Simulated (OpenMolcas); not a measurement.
# Excited-state calculation of CH3AlF2O (part 1 of 3)

System: CH3AlF2O, SMILES C[O][Al]([F])[F].
Method: NEVPT2/ANO-S-VDZP (OpenMolcas 26.06).

The geometry comes from this level: PBE0-D4/def2-TZVP.

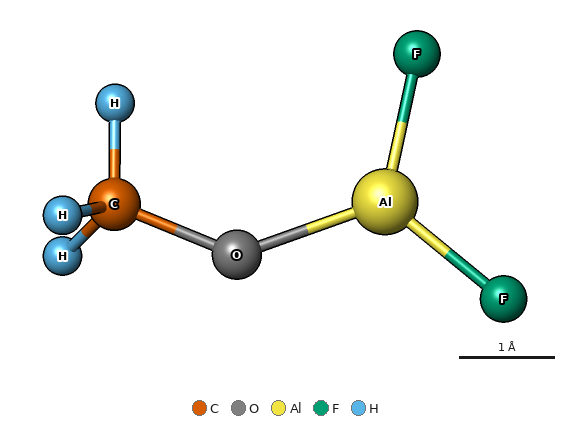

**Figure 1.** The structure (ball-and-stick view, seen at a tilt). Sticks mark near contacts.

### The input
```
&GATEWAY
 Coord
 8
 bohr
 C     -0.45164454     1.70207632     1.66579358
 O     -0.86889607    -0.59772037     0.42065304
 Al     0.43010167    -2.18509032    -1.95643346
 F     -0.74190648    -4.91839018    -2.78640117
 F      2.87295063    -1.09830882    -3.51829210
 H      1.15197705     2.74803973     0.87910059
 H     -0.08088028     1.35247699     3.66909224
 H     -2.13746922     2.88920227     1.52085159
 Basis
 ANO-S-VDZP
 Group
 NoSym
 RICD

&SEWARD

&RASSCF
 FileOrb
 $CurrDir/step2.RasOrb
 Spin
 1
 Nactel
 4 0 0
 Inactive
 22
 Ras2
 4
 CIRoot
 4 4 1
 OrbListing
 Nothing
 OrbAppear
 Compact

&CASPT2
 SC-NEVPT2
 Multistate
 all
```

Run as:
```bash
export MOLCAS_MEM=1860
pymolcas step7.input > step7.log
```

### Log
```
--- Start Module: gateway ---

                                              &GATEWAY

                       available to each process: 1.9 GB of memory, 1 thread

++    Symmetry information:
      ---------------------

                    Character Table for C1

                             E
                    a        1  x, y, xy, Rz, z, xz, Ry, yz, Rx, I
--

++    Basis set information:
      ----------------------

      Basis set label: C.ANO-S...3S2P1D.

      Electronic valence basis set:
      ------------------
      Associated Effective Charge   6.000000 au
      Associated Actual Charge      6.000000 au
      Nuclear Model: Point charge

      Shell  nPrim  nBasis  Cartesian Spherical Contaminant
         s      10       3        X
         p       6       2        X
         d       3       1                 X

      Basis set label: O.ANO-S...3S2P1D.

      Electronic valence basis set:
      ------------------
      Associated Effective Charge   8.000000 au
      Associated Actual Charge      8.000000 au
      Nuclear Model: Point charge

      Shell  nPrim  nBasis  Cartesian Spherical Contaminant
         s      10       3        X
         p       6       2        X
         d       3       1                 X

      Basis set label: AL.ANO-S...4S3P1D.

      Electronic valence basis set:
      ------------------
      Associated Effective Charge  13.000000 au
      Associated Actual Charge     13.000000 au
      Nuclear Model: Point charge

      Shell  nPrim  nBasis  Cartesian Spherical Contaminant
         s      13       4        X
         p      10       3        X
         d       4       1                 X

      Basis set label: F.ANO-S...3S2P1D.

      Electronic valence basis set:
      ------------------
      Associated Effective Charge   9.000000 au
      Associated Actual Charge      9.000000 au
      Nuclear Model: Point charge

      Shell  nPrim  nBasis  Cartesian Spherical Contaminant
         s      10       3        X
         p       6       2        X
         d       3       1                 X

      Basis set label: H.ANO-S...2S1P.

      Electronic valence basis set:
      ------------------
      Associated Effective Charge   1.000000 au
      Associated Actual Charge      1.000000 au
      Nuclear Model: Point charge

      Shell  nPrim  nBasis  Cartesian Spherical Contaminant
         s       7       2        X
         p       3       1        X
--

++    Molecular structure info:
      -------------------------

                    ************************************************
                    **** Cartesian Coordinates / bohr, angstrom ****
                    ************************************************

     Center  Label                x              y              z                     x              y              z
        1      C1              -0.451645       1.702076       1.665794             -0.239000       0.900700       0.881500
        2      O2              -0.868896      -0.597720       0.420653             -0.459800      -0.316300       0.222600
        3      AL3              0.430102      -2.185090      -1.956433              0.227600      -1.156300      -1.035300
        4      F4              -0.741906      -4.918390      -2.786401             -0.392600      -2.602700      -1.474500
        5      F5               2.872951      -1.098309      -3.518292              1.520300      -0.581200      -1.861800
        6      H6               1.151977       2.748040       0.879101              0.609600       1.454200       0.465200
        7      H7              -0.080880       1.352477       3.669092             -0.042800       0.715700       1.941600
        8      H8              -2.137469       2.889202       1.520852             -1.131100       1.528900       0.804800

                    ***************************************
                    *    InterNuclear Distances / bohr    *
                    ***************************************

               1 C1            2 O2            3 AL3           4 F4            5 F5            6 H6
    1 C1       0.000000
    2 O2       2.648309        0.000000
    3 AL3      5.385914        3.139694        0.000000
    4 F4       7.983537        5.382333        3.087617        0.000000
    5 F5       6.765341        5.455941        3.096451        5.309979        0.000000
    6 H6       2.069910        3.935507        5.735602        8.706138        6.090420        0.000000
    7 H7       2.067097        3.869961        6.664985        9.024086        8.148004        3.354338
    8 H8       2.066950        3.870187        6.665762        9.025437        8.148467        3.354434

               7 H7            8 H8
    7 H7       0.000000
    8 H8       3.347539        0.000000

                    *******************************************
                    *    InterNuclear Distances / angstrom    *
                    *******************************************

               1 C1            2 O2            3 AL3           4 F4            5 F5            6 H6
    1 C1       0.000000
    2 O2       1.401425        0.000000
    3 AL3      2.850103        1.661455        0.000000
    4 F4       4.224706        2.848208        1.633896        0.000000
    5 F5       3.580064        2.887160        1.638571        2.809920        0.000000
    6 H6       1.095349        2.082580        3.035150        4.607090        3.222911        0.000000
    7 H7       1.093861        2.047895        3.526958        4.775341        4.311738        1.775039
    8 H8       1.093783        2.048015        3.527369        4.776056        4.311983        1.775090

               7 H7            8 H8
    7 H7       0.000000
    8 H8       1.771442        0.000000

                    **************************************
                    *    Valence Bond Angles / degree    *
                    **************************************
                          Atom centers                 Phi
                      2 O2       1 C1       6 H6       112.47
                      2 O2       1 C1       7 H7       109.70
                      2 O2       1 C1       8 H8       109.71
                      6 H6       1 C1       7 H7       108.35
                      6 H6       1 C1       8 H8       108.36
                      7 H7       1 C1       8 H8       108.14
--

            Nuclear Potential Energy            226.63205675 au

--- Stop Module: gateway /rc=_RC_ALL_IS_WELL_ ---

--- Start Module: seward ---

                                              &SEWARD

                       available to each process: 1.9 GB of memory, 1 thread

               SEWARD will generate:
                  Multipole Moment integrals up to order  2
                  Kinetic Energy integrals
                  Nuclear Attraction integrals (point charge)
                  One-Electron Hamiltonian integrals
                  Velocity integrals
                  Orbital angular momentum around (  0.3302  -1.6183  -1.4556 )
                  Velocity quadrupole around (  0.3302  -1.6183  -1.4556 )
                  RI decomposed two-electron repulsion integrals stored Cholesky style
                   - acCD auxiliary basis
                   - CD Threshold:   1.00E-04

                   Integrals are discarded if absolute value <: 1.00E-14
                   Integral cutoff threshold is set to       <: 1.00E-16

            Nuclear Potential Energy            226.63205675 au

      Basis set specifications :
      Symmetry species         a
      Basis functions           89

--- Stop Module: seward /rc=_RC_ALL_IS_WELL_ ---
--- Module seward spent 2 seconds ---

--- Start Module: rasscf ---

                                              &RASSCF

                       available to each process: 1.9 GB of memory, 1 thread

      Header of the ONEINT file:
      --------------------------

      OrdInt status: non-squared

      Cartesian coordinates in angstrom:
      -----------------------------------------------------
      No.  Label        X            Y            Z
      -----------------------------------------------------
       1   C1        -0.23900000   0.90070000   0.88150000
       2   O2        -0.45980000  -0.31630000   0.22260000
       3   AL3        0.22760000  -1.15630000  -1.03530000
       4   F4        -0.39260000  -2.60270000  -1.47450000
       5   F5         1.52030000  -0.58120000  -1.86180000
       6   H6         0.60960000   1.45420000   0.46520000
       7   H7        -0.04280000   0.71570000   1.94160000
       8   H8        -1.13110000   1.52890000   0.80480000
      -----------------------------------------------------
      Nuclear repulsion energy =  226.63205675

++    Wave function specifications:
      -----------------------------

      Number of closed shell electrons          44
      Number of electrons in active shells       4
      Max number of holes in RAS1 space          0
      Max nr of electrons in RAS3 space          0
      Number of inactive orbitals               22
      Number of active orbitals                  4
      Number of secondary orbitals              63
      Spin quantum number                      0.0
      State symmetry                             1
--

++    Orbital specifications:
      -----------------------

      Symmetry species                           1
                                                 a
      Frozen orbitals                            0
      Inactive orbitals                         22
      Active orbitals                            4
      RAS1 orbitals                              0
      RAS2 orbitals                              4
      RAS3 orbitals                              0
      Secondary orbitals                        63
      Deleted orbitals                           0
      Number of basis functions                 89
--

++    CI expansion specifications:
      ----------------------------

      Number of CSFs                            20
      Number of spin combinations               21
      Number of determinants                    36
      Number of root(s) required                 4
      Root chosen for geometry opt.              4
      CI roots used                              1     2     3     4
      weights                                0.250 0.250 0.250 0.250
      highest root included in the CI            4
      max. size of the explicit Hamiltonian     20
--

++    Optimization specifications:
      ----------------------------

      RASSCF algorithm: LK RI/DF
      Maximum number of macro iterations       200
      Maximum number of SX iterations          100
      Threshold for RASSCF energy            1.000E-08
      Threshold for max MO rotation          1.000E-01
      Threshold for max BLB element          1.000E-04
      Level shift parameter                  5.000E-01
      Make Quasi-Newton update
--

      The MO-coefficients are taken from the file:
      step2.RasOrb
      Title: RASSCF average (pseudo-natural) orbitals

      Total molecular charge    0.00

      ************************************************************************************************************************
      *                                            Wave function control section                                             *
      ************************************************************************************************************************

                                         RASSCF iterations: Energy and convergence statistics
                                         ----------------------------------------------------

          iter iter root      energy       change     param      element    value   shift minimum  type update hh:mm:ss
 Nr of preliminary CI iterations:   1
        1   1    3    0  -555.24017069    0.00E+00  -1.86E-05   12  31 1  1.47E-05   0.58   0.00    SX    NO    0:00:00
        2   1    3    0  -555.24017070   -3.13E-09  -1.31E-05   22  39 1  7.12E-06   0.58   0.00    SX    NO    0:00:00
        3   1    3    0  -555.24017070   -9.09E-10  -9.33E-06   26  31 1  4.48E-06   0.58   0.00    SX    NO    0:00:00
        4   1    3    0  -555.24017070   -3.33E-10  -6.72E-06   26  31 1  3.23E-06   0.58   0.00    SX    NO    0:00:00
      Convergence after  4 iterations
        5   1    3    0  -555.24017070   -1.45E-10  -6.72E-06   26  31 1  2.34E-06   0.58   0.00    SX    NO    0:00:00

      ************************************************************************************************************************
                                                      Wave function printout:
                       occupation of active orbitals, and spin coupling of open shells (u,d: Spin up or down)
      ************************************************************************************************************************

      Note: transformation to natural orbitals
      has been made, which may change the order of the CSFs.

      printout of CI-coefficients larger than  0.05 for root  1
      energy=    -555.472663
      conf/sym  1111     Coeff  Weight
             1  2200  -0.97386 0.94840
             2  2ud0   0.22119 0.04892

      printout of CI-coefficients larger than  0.05 for root  2
      energy=    -555.180708
      conf/sym  1111     Coeff  Weight
             5  u20d  -0.99599 0.99199
            10  udud  -0.06262 0.00392
            15  uudd  -0.06014 0.00362

      printout of CI-coefficients larger than  0.05 for root  3
      energy=    -555.179591
      conf/sym  1111     Coeff  Weight
             3  2u0d   0.99546 0.99093
             7  20ud   0.09499 0.00902

      printout of CI-coefficients larger than  0.05 for root  4
      energy=    -555.127720
      conf/sym  1111     Coeff  Weight
             4  u2d0  -0.99685 0.99371
             9  ud20  -0.07837 0.00614

      Natural orbitals and occupation numbers for root  1
      sym 1:   1.999927   1.989185   0.010750   0.000138

      Natural orbitals and occupation numbers for root  2
      sym 1:   1.011298   1.998753   0.001247   0.988702

      Natural orbitals and occupation numbers for root  3
      sym 1:   1.999924   1.000084   0.000041   0.999951

      Natural orbitals and occupation numbers for root  4
      sym 1:   1.000003   1.999848   0.999868   0.000281
```

Time and hardware: the OpenMolcas run behind this (8 atoms in its input) needed 12 s of wall time on one thread of AMD EPYC 7R43 (Zen 3). The host was shared with other jobs.
